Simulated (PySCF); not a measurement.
Excited-state calculation, with input and output: Si$_{4}$H$_{9}$Cl

- system: Si$_{4}$H$_{9}$Cl, SMILES [SiH3][SiH2][SiH2][SiH2]Cl
- method: TDDFT PBE0/cc-pVDZ, vertical, gas phase, core orbitals frozen in the response (PySCF 2.14.0)

The geometry comes from this level: GFN2-xTB. It belongs to a series of runs on one base structure; here: PBE0/cc-pVDZ; 6 states; grid level 3.

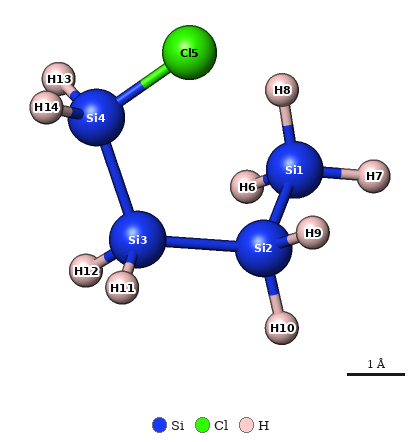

The structure as given in the input (ball-and-stick view, seen at a tilt; atoms are numbered from 1 in the order of the input).

The input:
```
{"job": {"kind": "uv", "xc": "PBE0", "basis": "cc-pVDZ", "nstates": 6, "ntriplets": 5, "tda": false, "grid": 3}, "charge": 0, "multiplicity": 1}
Si     2.237626     0.954006     0.286049
Si     1.171536    -1.079848    -0.017595
Si    -0.982561    -0.924917    -0.897713
Si    -2.402798     0.511350     0.237125
Cl    -1.691645     0.720166     2.139661
H      2.346567     1.674173    -0.987279
H      3.596512     0.851719     0.822468
H      1.485328     1.817620     1.196593
H      1.089740    -1.814992     1.254753
H      1.986461    -1.971854    -0.860714
H     -1.639429    -2.238607    -1.004471
H     -0.945674    -0.465959    -2.297007
H     -2.456886     1.875257    -0.292884
H     -3.795455     0.091414     0.398848
```

The first line tells a small driver script what to run in PySCF; the rest is the geometry in Å.

Machine: 1 CPU thread, shared host.

Run as:
```bash
OMP_NUM_THREADS=1 python <driver script> task.json out
```

Log:
```
coarse grid: 13704 points
cycle   1  E = -1622.9173739052  dE =  7.932e-03  |g| = 2.400e-01  |ddm| = 6.235e+00
cycle   2  E = -1622.9170481103  dE =  3.258e-04  |g| = 2.434e-01  |ddm| = 1.301e+00
cycle   3  E = -1622.9362001912  dE = -1.915e-02  |g| = 2.184e-02  |ddm| = 6.538e-01
cycle   4  E = -1622.9363579664  dE = -1.578e-04  |g| = 7.765e-03  |ddm| = 6.961e-02
cycle   5  E = -1622.9363814727  dE = -2.351e-05  |g| = 1.222e-03  |ddm| = 2.456e-02
cycle   6  E = -1622.9363820818  dE = -6.091e-07  |g| = 2.805e-04  |ddm| = 5.126e-03
final grid: 183872 points
cycle   7  E = -1622.9632776340  dE = -2.816e-06  |g| = 9.764e-04  |ddm| = 1.698e-02
cycle   8  E = -1622.9632777447  dE = -1.107e-07  |g| = 7.697e-04  |ddm| = 5.484e-03
cycle   9  E = -1622.9632779447  dE = -2.000e-07  |g| = 8.760e-05  |ddm| = 2.315e-03
cycle  10  E = -1622.9632779477  dE = -2.923e-09  |g| = 1.855e-05  |ddm| = 2.343e-04
cycle  11  E = -1622.9632779478  dE = -1.251e-10  |g| = 5.242e-06  |ddm| = 6.019e-05
```

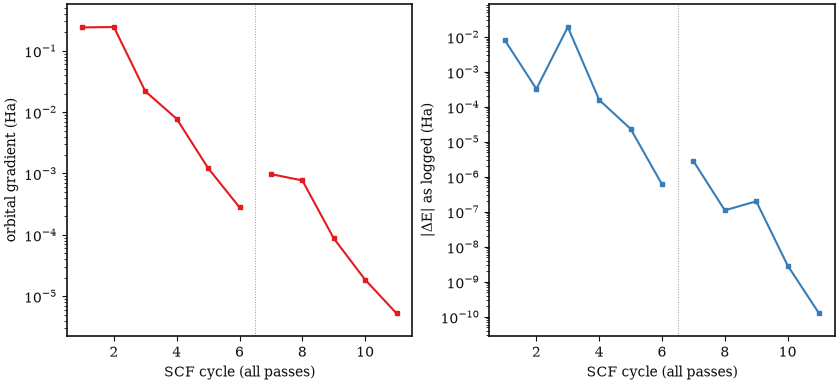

Convergence of the self-consistent field: orbital gradient and size of the energy change against the SCF cycle. The dotted line marks the change from a coarse to the final integration grid. The first 6 cycles use a coarse grid, the final grid takes over at cycle 7, and the field converges after 11 cycles in all.

```
converged SCF energy = -1622.9632779478

Static polarisability (au): isotropic 117.978, principal 99.760 117.054 137.121

Singlet excitations
state   eV       nm        f      main configurations
  1   6.2008    199.9   0.05281   H->L 0.92
  2   6.5009    190.7   0.01320   H->L+1 0.72, H-1->L 0.22
  3   6.6491    186.5   0.05313   H-1->L 0.53, H-2->L 0.20, H->L+1 0.19
  4   6.7699    183.1   0.02374   H-2->L 0.73, H-1->L 0.16
  5   6.9262    179.0   0.04424   H-1->L+1 0.71, H->L+2 0.10, H-3->L 0.09
  6   7.1571    173.2   0.04892   H->L+2 0.59, H-1->L+2 0.12

Triplet excitations (Tamm-Dancoff, eV): 5.4699 5.8795 5.9608 6.1574 6.4093
```

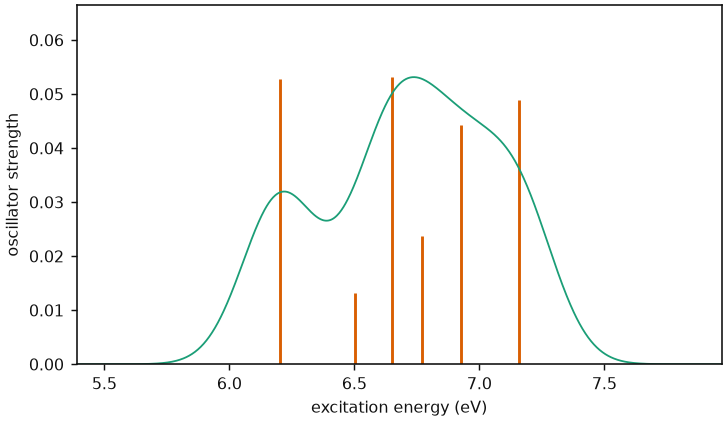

Computed excitations as sticks (degenerate states added up, dark ones marked on the axis), with a Gaussian envelope of 0.35 eV full width at half maximum, scaled to the tallest. Of the 6 states the lowest lies at 6.20 eV (f = 0.053); the strongest line is at 6.65 eV, or 186 nm (f = 0.053).

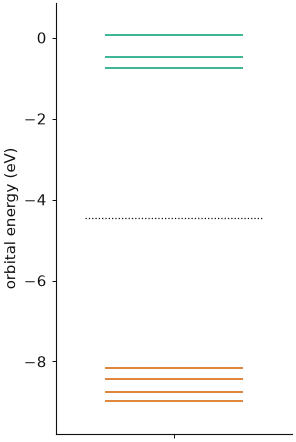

Orbital energies near the frontier; the dotted line parts filled from empty levels, and levels within 0.02 eV of each other stand side by side. Highest filled −8.15 eV, lowest empty −0.75 eV, 7.40 eV apart.

Key numbers:

- outcome: converged
- total energy: −1622.963278 hartree
- HOMO: −8.15 eV
- LUMO: −0.75 eV
- dipole moment: 1.35 D
- mean polarisability: 117.98 a.u.
- lowest singlet excitation: 6.20 eV
- wall time: 17 s
- peak memory: 0.78 GiB

Notes:

Settings chosen away from the usual ones: PBE0/cc-pVDZ; 6 states; grid level 3.

Hardware used: one thread of Arm Neoverse V1. The machine was shared with other jobs.
